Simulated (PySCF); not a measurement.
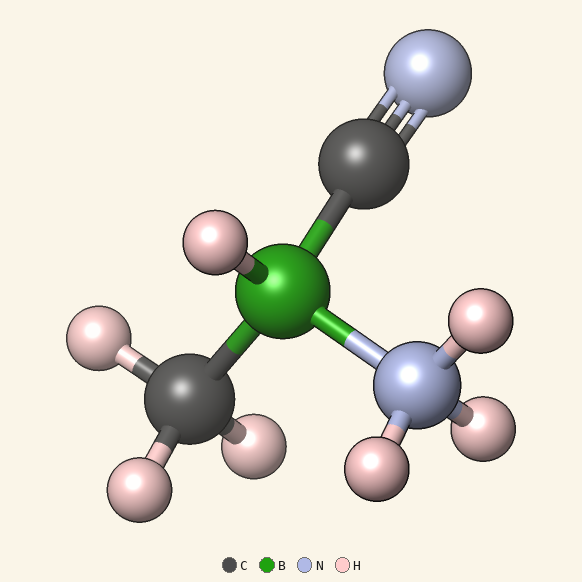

What does the picture show?

It has 12 atoms: 2 carbon, 7 hydrogen, 1 boron and 2 nitrogen (C2H7BN2). Its SMILES string is `C[B@@H-]([NH3+])C#N`. It has no ring. Among its groups: nitrile, B–H bond. The point group is C1. Coordination: 1 C tetrahedral; 1 B tetrahedral; 1 N tetrahedral; 1 C linear.

More results for the same structure follow; atom numbers are the same in all pictures, views and colours differ. Computed geometry: PBE0-D3(BJ)/def2-SVP optimisation. No frequency run is at hand to confirm it as a minimum.

### Geometry

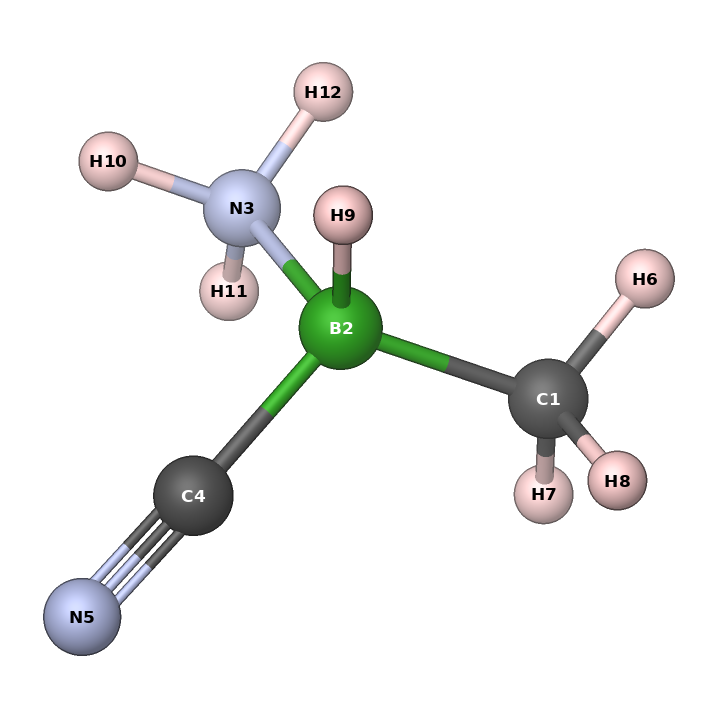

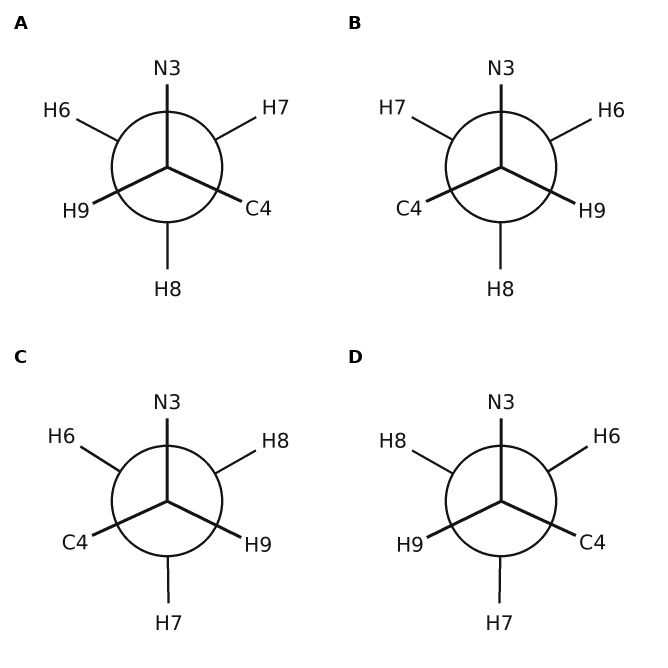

Distant atoms are faded towards the background colour. Bonds that would overlap in a projection are set slightly apart. No frequency run is at hand to confirm it as a minimum.

**Which Newman projection shows the view along B2–C1, with B2 in front?**

B. The torsion angle N3–B2–C1–H6 is 62°, synclinal (gauche).

### Charges

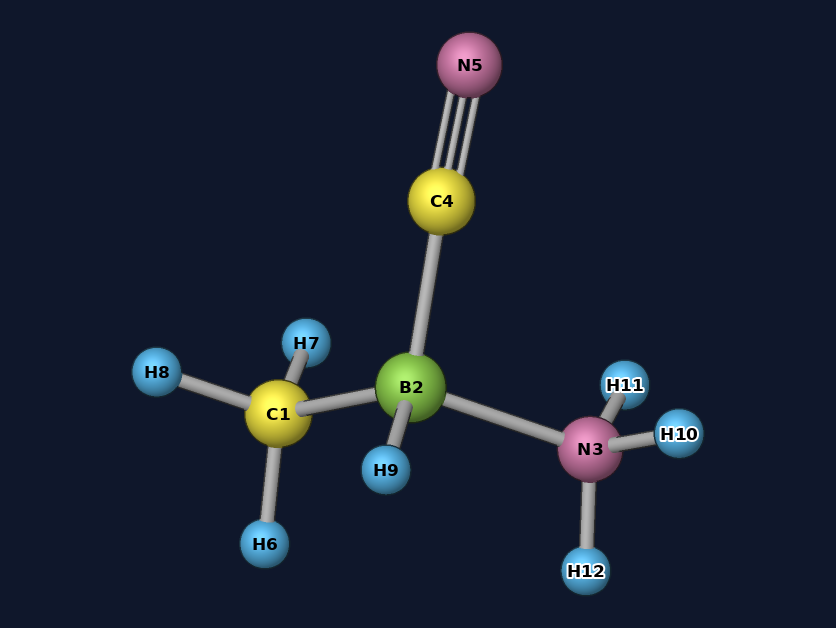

The questions are on ESP-fitted charges. No frequency run is at hand to confirm it as a minimum. Method: PBE0/def2-TZVP, gas phase (PySCF 2.14.0).

Give the ESP-fitted charges atom by atom.

```
atom  value (e)
  C1      −0.61
  B2       0.63
  N3      −0.86
  C4       0.07
  N5      −0.45
  H6       0.10
  H7       0.11
  H8       0.13
  H9      −0.25
 H10       0.37
 H11       0.38
 H12       0.38
```

### Dipole moment

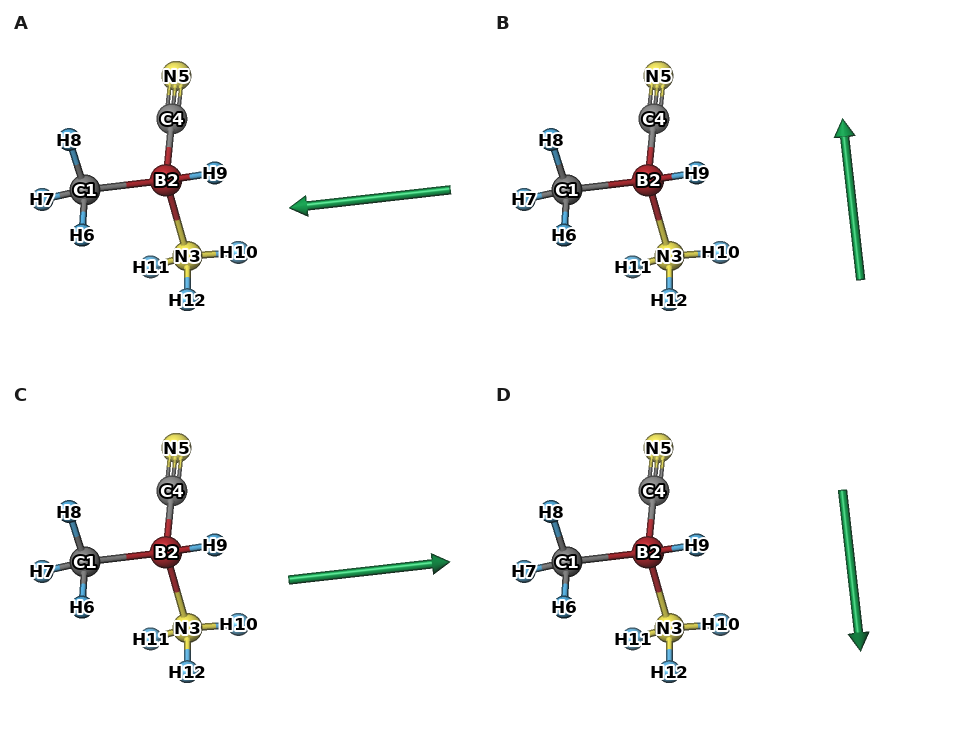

The same molecule four times, each with an arrow. No frequency run is at hand to confirm it as a minimum. Level of theory: PBE0/def2-TZVP, gas phase (PySCF 2.14.0).

**Which arrow points along the dipole moment, from the negative to the positive end?**

D. The dipole moment is 7.18 D; it points from the side of N5 to the side of H12 (the outermost atoms at the two ends).

### Polarisability

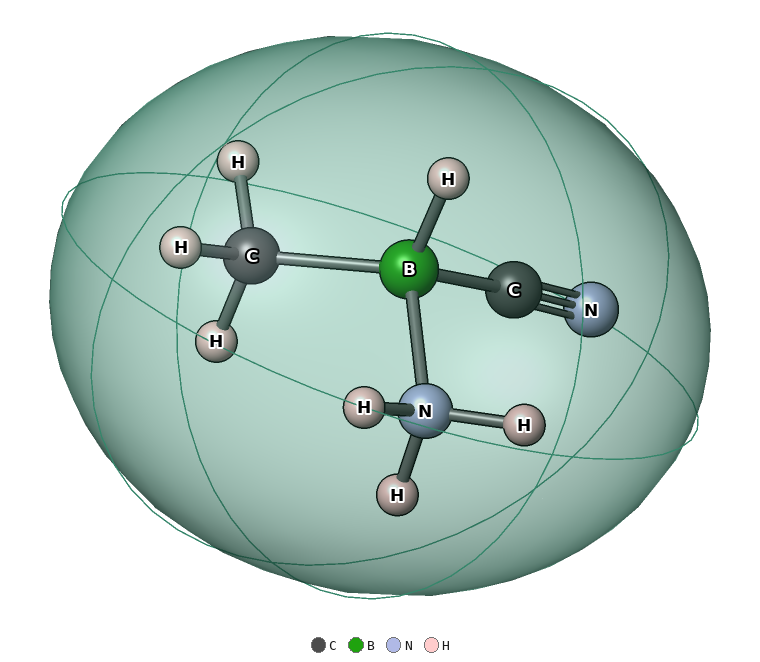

The ellipsoid shows the static dipole polarisability: its half-axes are proportional to the principal values. No frequency run is at hand to confirm it as a minimum. Method: HF/def2-SVPD (PySCF 2.14.0).

**Give the principal values, the mean and the anisotropy.**

Principal values 45.5, 48.4, 60.5 bohr³; mean 51.5 bohr³ (7.63 Å³); anisotropy 13.7 bohr³, so the longest axis is 1.33 times the shortest.

Wall time of the runs with 12 atoms in the input: TDDFT HF/def2-SVPD, 15 s; PBE0/def2-TZVP NMR shielding, 19 s; PBE0-D3(BJ)/def2-SVP geometry optimisation, 36 s. They ran on one thread of Arm Neoverse V1. The times give a sense of scale, and aren't a controlled comparison. The hosts were shared, so the times are rough.
